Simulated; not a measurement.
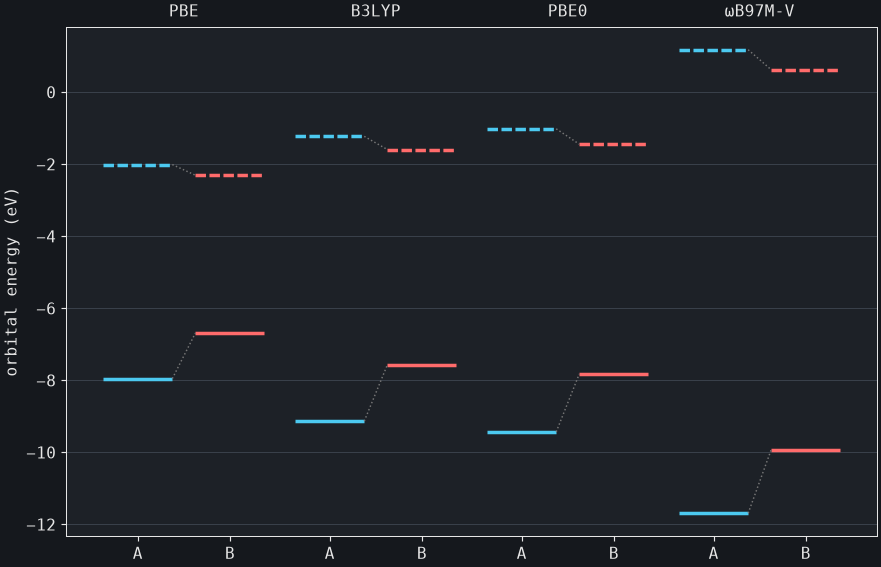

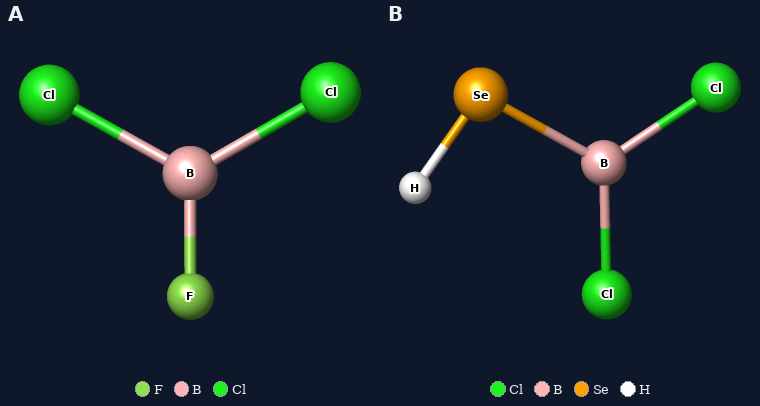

One change: A, BCl₂F (SMILES FB(Cl)Cl), becomes B, BHSeCl₂ (SMILES ClB(Cl)[SeH]). F on B is replaced by SeH. HOMO (solid) and LUMO (dashed) computed in def2-TZVPP at PBE0-D4/def2-TZVP geometries, both minima by their frequencies, gas phase. Empty levels above zero depend strongly on the basis.

Question: What does the change do to HOMO and LUMO?

Answer: PBE: the HOMO rises by 1.26 eV, the LUMO falls by 0.30 eV, and the separation goes from 5.94 to 4.38 eV. B3LYP: the HOMO rises by 1.56 eV, the LUMO falls by 0.36 eV, and the separation goes from 7.90 to 5.98 eV. PBE0: the HOMO rises by 1.61 eV, the LUMO falls by 0.43 eV, and the separation goes from 8.41 to 6.38 eV. ωB97M-V: the HOMO rises by 1.77 eV, the LUMO falls by 0.56 eV, and the separation goes from 12.87 to 10.55 eV.

Question: Do the functionals agree on the effect?

Answer: They agree on the direction for both levels; the HOMO shift lies between 1.26 and 1.77 eV and the LUMO shift between −0.56 and −0.30 eV, while the separations themselves differ by up to 6.9 eV between functionals.
